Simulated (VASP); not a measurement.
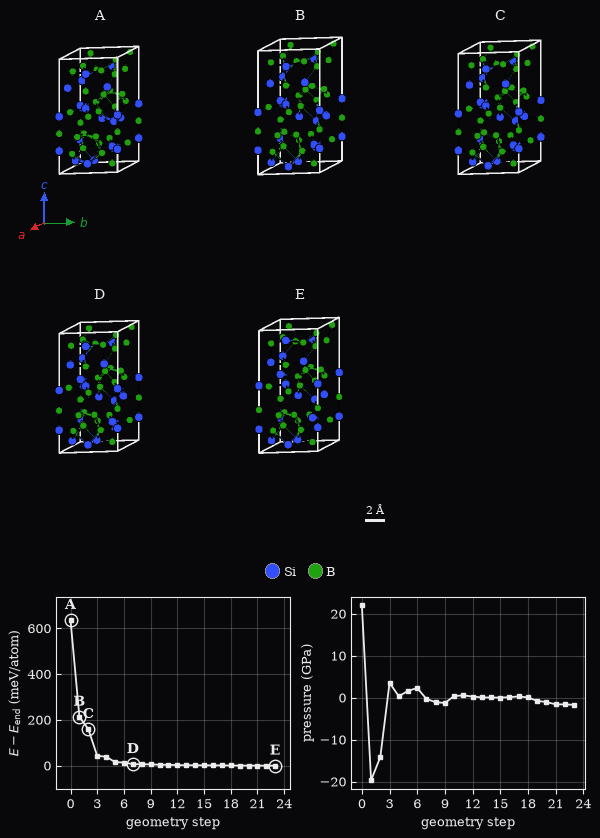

Frames of a relaxation of solid SiB2 (a generated structure, set up in R3m), marked on the history of the run. A ball-and-stick model of the conventional cell (3 times the calculation's cell) (origin shifted), seen slightly off an axis. Lengths and directions refer to the drawn axes.

The run lets cell and atoms move.

The calculation used Kohn-Sham DFT of a periodic cell, PBE, VASP PAW PBE potentials, recommended in VASP 6.6.1.

Input
```
SYSTEM = SiB2
ALGO = Fast ; EDIFF = 1E-4
EDIFFG = -0.08 ; ENCUT = 520
GGA = PE ; IBRION = 2
ISIF = 3 ; ISMEAR = 0
LASPH = .True. ; LCHARG = .False.
LREAL = Auto ; LWAVE = .False.
NELM = 60 ; NSW = 24
PREC = Normal ; SIGMA = 0.15
```

Command:
```bash
cat potpaw_PBE.64/Si/POTCAR potpaw_PBE.64/B/POTCAR > POTCAR
mpirun -np 1 vasp_std > vasp.out
```

Describe the path.

The relaxation stopped without meeting its thresholds, so the last structure isn't shown to be converged. After 23 geometry steps the energy has fallen by 636 meV per atom. Largest force component: 9.1 eV/Å at the start, 0.42 eV/Å at the end. The pressure goes from 21.98 to −1.68 GPa. The largest move relative to the cell is that of a Si atom, 0.68 Å along +c. By element the largest moves are Si 0.68 Å, B 0.28 Å. The drawn cell changes as follows: a = b 6.350 → 6.407 Å (+0.9 %), c 12.600 → 13.464 Å (+6.9 %); the volume changes by +8.8 %. Near-neighbour distances that change, for instance: Si–Si 2.035 → 2.844 Å, B–Si 1.890 → 2.678 Å, B–Si 2.581 → 2.126 Å, B–B 2.035 → 1.682 Å. New bonds form, among them: B–Si (2.58 → 2.13 Å). Bonds break, among them: B–Si (1.89 → 2.68 Å), Si–Si (2.03 → 2.84 Å). Among the angles between lasting bonds that change: B–Si–B 110.7° → 85.8°, Si–B–Si 141.8° → 122.4°, Si–B–Si 62.0° → 79.9°. The space group stays R3m (No. 160). It ran on 1 thread of Intel(R) Xeon(R) Platinum 8488C (Sapphire Rapids) (shared host). From step 0 to 1: Si atoms move most (0.52 Å), volume +20.7 %, energy −423 meV per atom. From step 1 to 2: Si atoms move most (0.16 Å), volume −5.8 %, energy −53.8 meV per atom. From step 2 to 7: a Si atom moves most (0.28 Å), volume −7.8 %, energy −153 meV per atom. From step 7 to 23: a Si atom moves most (0.37 Å), volume +3.9 %, energy −6.6 meV per atom.

Time and hardware: the PBE cell relaxation behind this (15 atoms in its input) lasted 4.2 min of wall time on one MPI rank of Intel Xeon Platinum 8488C (Sapphire Rapids). The machine was shared, so the time is rough.
